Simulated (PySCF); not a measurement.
Run report: CH5As, excited-state calculation

- system: CH5As (methylarsine), SMILES C[AsH2]
- method: TDDFT revPBE/def2-SVPD, vertical, gas phase, core orbitals frozen in the response (PySCF 2.14.0)

Some settings of this run were made unusual or wrong on purpose. The geometry comes from this level: GFN2-xTB.

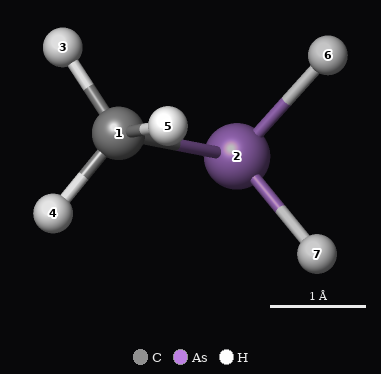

The structure as given in the input (ball-and-stick view, seen at a tilt; atoms are numbered from 1 in the order of the input). Bond lengths as drawn: As–C 1.97 Å, As–H 1.50 Å and C–H 1.09 Å.

**The input**
```
{"job": {"kind": "uv", "xc": "revPBE", "basis": "def2-SVPD", "nstates": 3, "ntriplets": 5, "tda": false, "scf": {"guess": "random", "max_cycle": 68}}, "charge": 0, "multiplicity": 1}
C     -0.764800    -0.125484    -0.053867
As     1.096098     0.076963    -0.681754
H     -1.398073     0.608750    -0.551557
H     -1.131748    -1.117325    -0.317370
H     -0.851256     0.006931     1.022267
H      1.365550     1.309213     0.133955
H      1.687563    -0.754142     0.421248
```

The first line tells a small driver script what to run in PySCF; the rest is the geometry in Å.

Hardware: 1 CPU thread, shared host.

Command:
```bash
OMP_NUM_THREADS=1 python <driver script> task.json out
```

**Log**
```
start from random orthonormal orbitals
final grid: 51144 points
cycle   1  E = -2213.1839019694  dE = -1.490e+03  |g| = 6.682e+00  |ddm| = 1.563e+03
cycle   2  E = -1932.1330825515  dE =  2.811e+02  |g| = 1.338e+01  |ddm| = 4.430e+02
cycle   3  E = -2262.9458656004  dE = -3.308e+02  |g| = 1.062e+01  |ddm| = 4.651e+02
cycle   4  E = -2274.5606312787  dE = -1.161e+01  |g| = 2.280e+00  |ddm| = 1.278e+01
cycle   5  E = -2276.1710555334  dE = -1.610e+00  |g| = 1.167e+00  |ddm| = 1.331e+01
cycle   6  E = -2276.2882878447  dE = -1.172e-01  |g| = 8.529e-01  |ddm| = 1.942e+00
cycle   7  E = -2276.4669856674  dE = -1.787e-01  |g| = 2.126e-01  |ddm| = 1.069e+00
cycle   8  E = -2276.4828692041  dE = -1.588e-02  |g| = 5.183e-02  |ddm| = 4.100e-01
cycle   9  E = -2276.4835119389  dE = -6.427e-04  |g| = 2.306e-02  |ddm| = 1.129e-01
cycle  10  E = -2276.4837230080  dE = -2.111e-04  |g| = 5.171e-03  |ddm| = 4.235e-02
cycle  11  E = -2276.4837265326  dE = -3.525e-06  |g| = 6.824e-04  |ddm| = 6.113e-03
cycle  12  E = -2276.4837267015  dE = -1.689e-07  |g| = 2.352e-04  |ddm| = 1.609e-03
cycle  13  E = -2276.4837267242  dE = -2.277e-08  |g| = 3.569e-05  |ddm| = 4.339e-04
cycle  14  E = -2276.4837267248  dE = -5.252e-10  |g| = 7.842e-06  |ddm| = 8.295e-05
converged SCF energy = -2276.4837267248

Static polarisability (au): isotropic 47.056, principal 43.101 44.062 54.006

Singlet excitations
state   eV       nm        f      main configurations
  1   5.9742    207.5   0.04919   H->L 0.94
  2   6.6627    186.1   0.13468   H->L+2 0.96
  3   6.8240    181.7   0.06665   H->L+1 0.94

Triplet excitations (Tamm-Dancoff, eV): 5.2714 5.5883 6.2265 7.2611 7.3634
```

**What the run reported**

| quantity | value |
| --- | --- |
| outcome | converged |
| total energy | −2276.483727 hartree |
| HOMO | −6.15 eV |
| LUMO | −0.47 eV |
| dipole moment | 0.89 D |
| mean polarisability | 47.06 a.u. |
| lowest singlet excitation | 5.97 eV |
| wall time | 5.6 s |
| peak memory | 0.4 GiB |

**Diagnosis**

Some settings of this run were drawn to be unusual or wrong. It converged; results that depend on the unusual settings are not reference values. Spin–orbit coupling is left out, which matters for the heavy atoms.

Hardware: one thread of Arm Neoverse V1. The machine was shared with other jobs.
